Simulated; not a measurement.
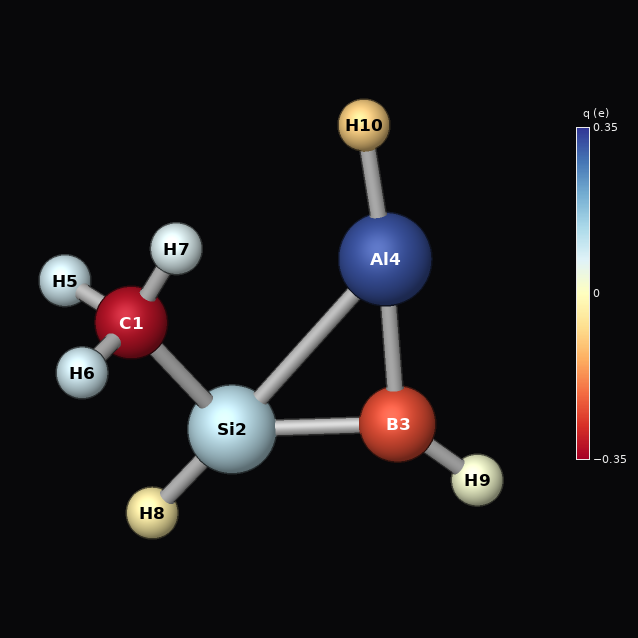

Atoms are coloured by their Mulliken charges. The geometry was computed by an optimisation with PBE-D4/def2-SVP. No frequency run is at hand to confirm it as a minimum. Method: RKS PBE-D4/def2-SVP.

Which atom carries the highest charge (most positive or least negative)?

Al4 (0.31 e).

And the lowest?

C1 (−0.32 e).

List the Mulliken charges.

```tsv
atom	value (e)
C1	−0.32
Si2	0.11
B3	−0.24
Al4	0.31
H5	0.09
H6	0.09
H7	0.07
H8	−0.03
H9	0.02
H10	−0.09
```

Mulliken values depend strongly on the basis set and can even reverse the polarity of a bond.

Timing: the run behind this (10 atoms in its input) took 35 s of wall time on 2 threads of Arm Neoverse V1. The host was shared with other jobs. The program was a development build.
